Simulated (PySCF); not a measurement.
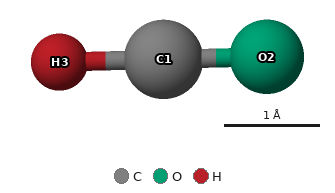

The structure as given in the input (ball-and-stick view, seen at a tilt; atoms are numbered from 1 in the order of the input).

Run report: CHO (charge +1), single-point calculation

CHO, charge +1, computed with RPA/STO-3G, RHF (PySCF 2.14.0).

The geometry comes from this level: GFN2-xTB.

Input file (calc.py)
```python
from pyscf import gto, scf
from pyscf.gw.rpa import RPA

system = gto.M(
    atom='''
C        0.000660       0.002380       0.000800
O        0.164200       1.060720       0.207090
H       -0.164860      -1.063100      -0.207890
''',
    max_memory=1860,
    basis='sto-3g',
    charge=1,
    verbose=3,
    spin=0,
)

calc0 = scf.RHF(system)
calc0.conv_tol = 1e-10
calc0.kernel()
if not calc0.converged:
    calc0 = calc0.newton().run(calc0.mo_coeff, calc0.mo_occ)

rpa = RPA(calc0, frozen=2)
rpa.kernel()
e_exx = calc0.e_tot
energy = e_exx + rpa.e_corr
print('Final energy', energy)
```

Launch command:
```bash
OMP_NUM_THREADS=1 python calc.py
```

The program's output
```
converged SCF energy = -111.497123342001
E(RPA) = -111.640496671421  E_corr = -0.139704222807765  E_hf = -111.500792448613
Final energy -111.63682756480893
```

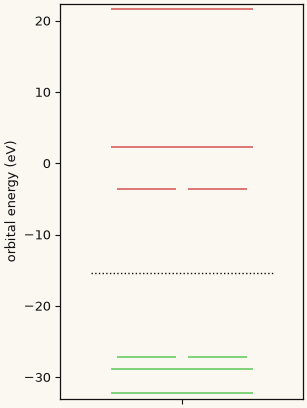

Orbital energies near the frontier (SCF reference); the dotted line parts filled from empty levels, and levels within 0.02 eV of each other stand side by side. Highest filled −27.18 eV, lowest empty −3.64 eV, 23.54 eV apart.

Results in brief

- outcome: converged
- total energy: −111.636828 hartree
- SCF energy: −111.497123 hartree
- correlation energy: −0.139704 hartree
- basis functions: 11
- HOMO of the SCF reference: −27.18 eV
- LUMO of the SCF reference: −3.64 eV
- hardware: 1 thread of Arm Neoverse V2, 24 GiB of memory available, shared host
- wall time: 0.71 s
- peak memory: 0.12 GiB

Remarks

The record of the run, not the program, notes: dipole of an ion depends on the origin.
